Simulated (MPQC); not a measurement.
**HF/def2-SVPD run of C2H4O2 (glycolaldehyde)**

Aim: the vertical electron affinity of C2H4O2 (glycolaldehyde) at HF/def2-SVPD, from 2 runs. 

The calculation is run with MPQC 2.3.1.

6 further runs of the same task are left out: 6 set aside as unsound or not needed.

### 1 The molecule

C2H4O2 has 8 atoms, charge 0, and is taken as a singlet. SMILES: `O=CCO`. Geometry: relaxed at PBE0-D4/def2-TZVP. This is one conformer, not always the lowest.

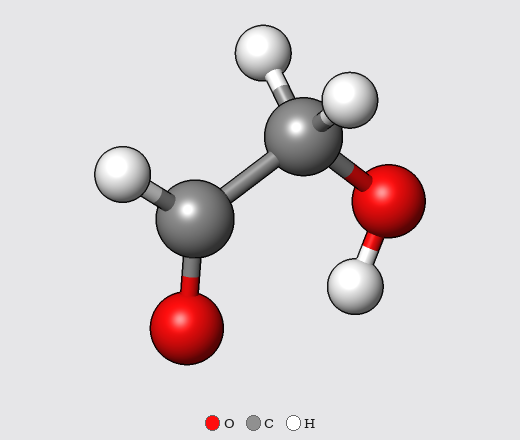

The structure, seen from a chosen angle (oxygen red, carbon grey, hydrogen white).

### 2 A single-point energy at HF/def2-SVPD

mol.in reads:

```
% C2H4O2
molecule<Molecule>: (
   symmetry = c1
   unit = bohr
   { atoms geometry } = {
      O  [ -1.28010048 -0.34941036 -2.98179885 ]
      C  [ 0.35148906 0.55180003 -1.68110036 ]
      C  [ 0.46241598 0.07785672 1.10492287 ]
      O  [ -1.48891521 -1.46869514 1.92279633 ]
      H  [ 1.84739626 1.77426386 -2.48650163 ]
      H  [ 2.32587491 -0.75041024 1.52708768 ]
      H  [ 0.42556632 1.92827654 2.05904559 ]
      H  [ -2.46968307 -1.87177373 0.43010167 ]
   }
)
basis<GaussianBasisSet>: (
   name = "def2-SVPD"
   molecule = $:molecule
   basisdir = "."
   puream = yes
)
mpqc: (
   checkpoint = no
   savestate = no
   restart = no
   do_energy = yes
   do_gradient = no
   optimize = no
   mole<CLHF>: (
      molecule = $:molecule
      basis = $:basis
      total_charge = 0
      memory = 1000000000
      print_evals = yes
      print_npa = yes
      maxiter = 120
      value_accuracy = 1e-08
      guess_wavefunction<ExtendedHuckelWfn>: (
         molecule = $:molecule
         total_charge = 0
         multiplicity = 1
         basis<GaussianBasisSet>: (
            name = "STO-3G"
            molecule = $:molecule
         )
      )
   )
)
```

The basis set def2-SVPD is read from a file made from the Basis Set Exchange's data (not shown).

Run with:

```bash
$ mpqc mol.in > mol.out
```

The program printed:

```text
MPQC: Massively Parallel Quantum Chemistry
[...]
  CLSCF::init: total charge = 0
[...]
  nbasis = 118
[...]
  iter     1 energy = -225.7728699326 delta = 9.04587e-02
[...]
  LUMO is    17   A =   0.090533
  total scf energy = -227.6114128039
Value of the MolecularEnergy: -227.6114128039
[...]
      symmetry = c1
[...]
```

Wall time 46 s (1 thread of Arm Neoverse V2, shared host); peak memory 0.51 GiB.

### 3 The doublet anion

run.in reads:

```
% emacs should use -*- KeyVal -*- mode
molecule<Molecule>: (
  symmetry = c1
  unit = angstrom
  { atoms geometry } = {
    O  [ -0.677400      -0.184900      -1.577900 ]
    C  [ 0.186000       0.292000      -0.889600 ]
    C  [ 0.244700       0.041200       0.584700 ]
    O  [ -0.787900      -0.777200       1.017500 ]
    H  [ 0.977600       0.938900      -1.315800 ]
    H  [ 1.230800      -0.397100       0.808100 ]
    H  [ 0.225200       1.020400       1.089600 ]
    H  [ -1.306900      -0.990500       0.227600 ]
  }
)
basis<GaussianBasisSet>: (
  name = "def2-SVPD"
  molecule = $:molecule
  basisdir = "."
  puream = yes
)
mpqc: (
  checkpoint = no
  savestate = no
  restart = no
  do_energy = yes
  do_gradient = no
  optimize = no
  mole<UHF>: (
    molecule = $:molecule
    basis = $:basis
    total_charge = -1
    multiplicity = 2
    memory = 1000000000
    print_evals = yes
    print_npa = yes
    maxiter = 120
    value_accuracy = 1e-08
    guess_wavefunction<UHF>: (
      molecule = $:molecule
      total_charge = -1
      multiplicity = 2
      memory = 1000000000
      value_accuracy = 1e-3
      basis<GaussianBasisSet>: (
        name = "STO-3G"
        molecule = $:molecule
      )
    )
  )
)
```

The basis set def2-SVPD is read from a file made from the Basis Set Exchange's data (not shown).

Run with:

```bash
$ mpqc run.in > run.out
```

The program printed:

```text
MPQC: Massively Parallel Quantum Chemistry
[...]
      USCF::init: total charge = -1
[...]
      iter     1 energy = -223.6470914166 delta = 3.94122e-01
[...]
  <S^2>      = 0.768835
  total scf energy = -227.5447073429
Value of the MolecularEnergy: -227.5447073429
[...]
      symmetry = c1
[...]
      nbasis = 118
[...]
    nalpha = 17
    nbeta = 16
[...]
```

Wall time 84 s (1 thread of Arm Neoverse V2, shared host); peak memory 0.51 GiB.

### 4 Results

At HF/def2-SVPD:

| quantity | value |
| --- | --- |
| singlet C2H4O2: total energy | -227.61141 Eh |
| singlet C2H4O2: HOMO energy | -12.35 eV |
| singlet C2H4O2: LUMO energy | 2.46 eV |
| singlet C2H4O2: HOMO–LUMO gap | 14.82 eV |
| doublet anion: total energy | -227.54471 Eh |
| doublet anion: ⟨S²⟩ | 0.769 |
| vertical electron affinity (to the doublet anion) | -1.815 eV |

What this shows: The anion lies 1.82 eV (42 kcal/mol) above the neutral: the electron isn't bound at this level, and such a value depends on the basis. Hartree–Fock misses the correlation that binds many anions.
